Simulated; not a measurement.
# States layer by layer in F/Mo(110)

The density of states of F/Mo(110), projected onto the atoms of each layer (PBE, 6 × 6 k-points in the plane). Symbols along the top name the layers, the dashed line is the Fermi level. The brightest or darkest 1 % of values share one colour.

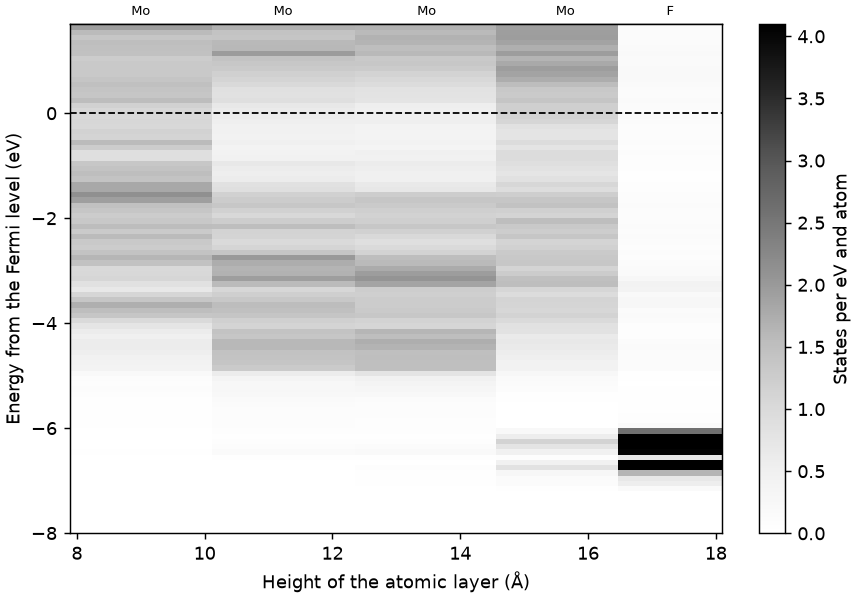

The filled F states in this window gather around −6.4 eV: 87 % of them lie within 0.75 eV of it. Within 1 eV of the Fermi level the Mo layers at 9.0 and 15.6 Å have the most states, 1.24 per eV and atom, and the F layer at 17.3 Å the fewest, 0.14. There is one F atom to 14.0 Å² of surface. F sits on the upper face alone. The lower face is bare. Only some of the empty bands were computed, so the map stops below the last of them and may lack states near its top.

Measured cost: 3 min on 4 threads of Arm Neoverse V2, shared host (relaxation of atoms and DOS, PBE, Mo8F, 18 atoms, k-mesh 6×6×1, cutoff 420 eV).
